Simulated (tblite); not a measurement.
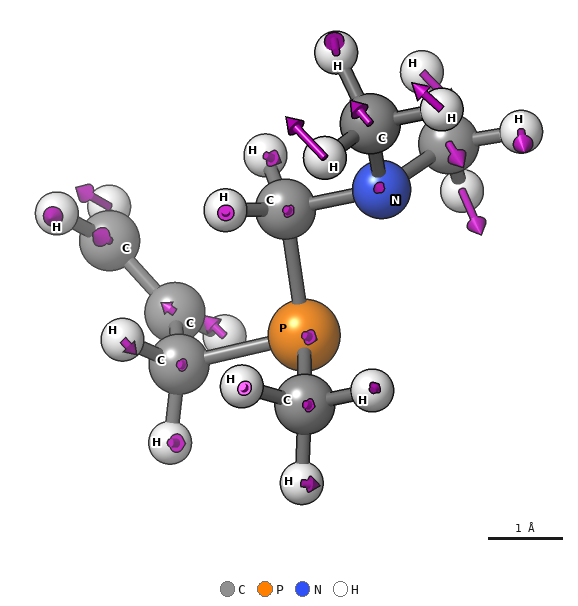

This is a relaxation of C7H16NP. The starting structure is drawn; purple arrows show the displacements, at their true length. The two geometries are superimposed by the best rigid fit.

Style: ball-and-stick. Shown from a free direction.

Computed with GFN2-xTB geometry optimisation, gas phase (tblite 0.8.0). 

Question: Which element moves most?

Answer: Hydrogen: up to 0.94 Å, against 0.52 Å for carbon.

Question: Describe the change and its energy.

Answer: The energy falls by 6.56 kcal/mol in 169 geometry steps. An H atom moves most after the best rigid fit: 0.94 Å. Largest moves by element: H 0.94 Å, C 0.52 Å, P 0.27 Å, N 0.17 Å. Some distances before and after: C–P 1.838 → 1.878 Å, C–C 1.352 → 1.321 Å, C–P 1.822 → 1.848 Å, C–N 1.467 → 1.446 Å. Among the angles between lasting bonds that change: P–C–N 100.9° → 110.0°, C–C–P 102.3° → 110.3°, P–C–H 113.9° → 108.7°. The run took 1.6 s on 1 thread of Arm Neoverse V1, with other jobs on the host.
